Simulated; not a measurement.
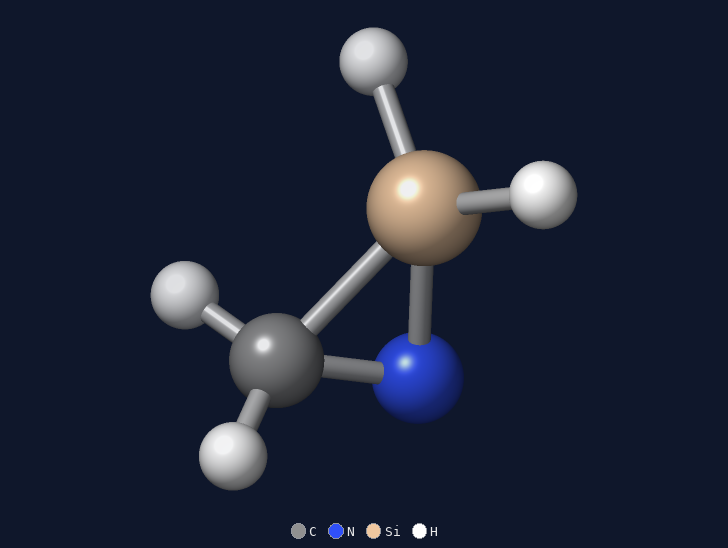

The species is neutral and a spin doublet. The computed structure is the end point of a PBE0-D4/def2-TZVP optimisation. No frequency run is at hand to confirm it as a minimum. Method: UKS PBE0-D4/def2-TZVPP.

Computed properties:

The species is CH₄NSi (`C1[N][SiH2]1`).
- HOMO energy (Kohn–Sham orbital): −6.57 eV
- ⟨S²⟩ of the determinant: 0.756
- dispersion correction: −8.8 kJ/mol

The PBE0-D4/def2-TZVPP run behind this (7 atoms in its input) took 4.2 s of wall time on 2 threads of Arm Neoverse V1. The host was shared, and the program was a development build.
